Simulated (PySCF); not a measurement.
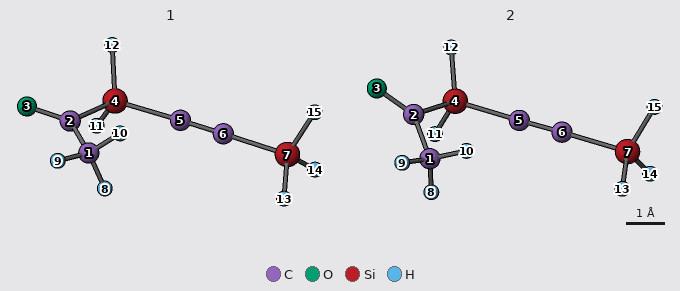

Two geometries of C$_{4}$H$_{8}$OSi$_{2}$, drawn at one scale. One is the start of a relaxation, the other its converged end. A ball-and-stick model, seen from a free direction.

Method: PBE0-D3(BJ)/def2-SVP geometry optimisation, gas phase (PySCF). 

Q: Which of the two is the end point?

A: Structure 1 is the relaxed one. The start comes from GFN2-xTB. Its atoms were then displaced at random by about 0.01 Å. The atom that moves furthest after the best rigid fit is O3 (0.70 Å). By element the largest moves are O 0.70 Å, H 0.57 Å, C 0.22 Å, Si 0.11 Å. Near-neighbour distances that change, for instance: Si7–H14 1.446 → 1.491 Å, C1–H10 1.066 → 1.102 Å, C6–Si7 1.866 → 1.836 Å, Si4–H12 1.461 → 1.489 Å. Among the angles between lasting bonds that change: C2–Si4–C5 106.0° → 111.3°, O3–C2–Si4 120.6° → 115.7°, C1–C2–Si4 116.6° → 121.2°. Among other motions, groups turn about C2–Si4 by about 25°. After 18 geometry steps the energy has fallen by 18.2 kJ/mol.

Time and hardware: the PBE0-D3(BJ)/def2-SVP geometry optimisation behind this (15 atoms in its input) needed 1.9 min (wall time) on one thread of AMD EPYC 9R14, with a peak memory of 0.57 GiB. The host was shared with other jobs, which can slow a run.
